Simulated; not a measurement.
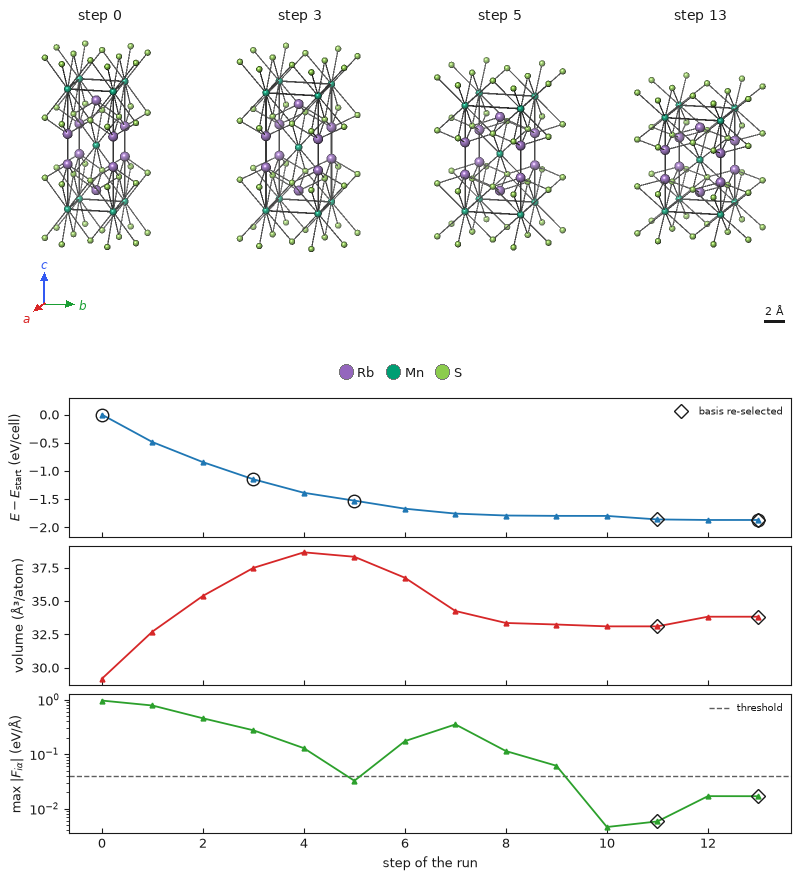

Frames of a relaxation of a crystal of Rb$_{2}$MnS$_{2}$ (built on the ThCr2Si2 type) (coarse preliminary run), marked on the history of the run. Style: ball-and-stick. Shown: the conventional cell (2 times the calculation's cell), slightly off an axis. Lengths and directions refer to the drawn axes.

Case: ThCr2Si2 type (I4/mmm, No. 139).

All numbers below come from DFT PBE, scalar-relativistic, plane waves, PAW. (plane-wave cutoff 420 eV; k-point mesh 6 × 6 × 6; occupations gaussian; smearing width 0.1 eV; collinear spin; cell and atoms relaxed; force threshold 0.04 eV/Å; at most 70 steps)

### What happens along the run?

The largest moves relative to the cell, 0.28 Å, are those of Rb atoms. S and Mn stay in place. The drawn cell changes as follows: a = b 4.809 → 5.861 Å (+21.9 %), c 12.617 → 9.848 Å (−21.9 %); the volume changes by +16.0 %. Some distances before and after: Mn–Rb 4.719 → 3.399 Å, Rb–S 2.869 → 3.077 Å, Mn–S 3.966 → 3.827 Å, Rb–Rb 3.179 → 3.050 Å. Among the angles between lasting bonds that change: Rb–S–Rb 113.9° → 144.5°, S–Rb–S 113.9° → 144.5°, Rb–S–Rb 107.3° → 95.3°. The space group stays I4/mmm (No. 139). After 11 accepted moves (13 points after the start) the energy has fallen by 1.868 eV per cell of the calculation. Largest force component: 0.97 eV/Å at the start, 0.017 eV/Å at the end. Pressure: 6.42 GPa at the start and 0.08 GPa at the end. At 2 points the geometry stayed and the basis and grid were re-selected for the new cell (energy shift of 62.0 meV per cell of the calculation at most each time). The run took 4.3 min on 1 thread of Arm Neoverse V2, with other jobs on the host, peak memory 0.57 GiB. From step 0 to 3: Rb atoms move most (0.08 Å), volume +28.5 %, energy −1.146 eV per cell of the calculation. From step 3 to 5: Rb atoms move most (0.21 Å), volume +2.2 %, energy −0.379 eV per cell of the calculation. From step 5 to 13: Rb atoms move most (0.03 Å), volume −11.7 %, energy −0.343 eV per cell of the calculation.
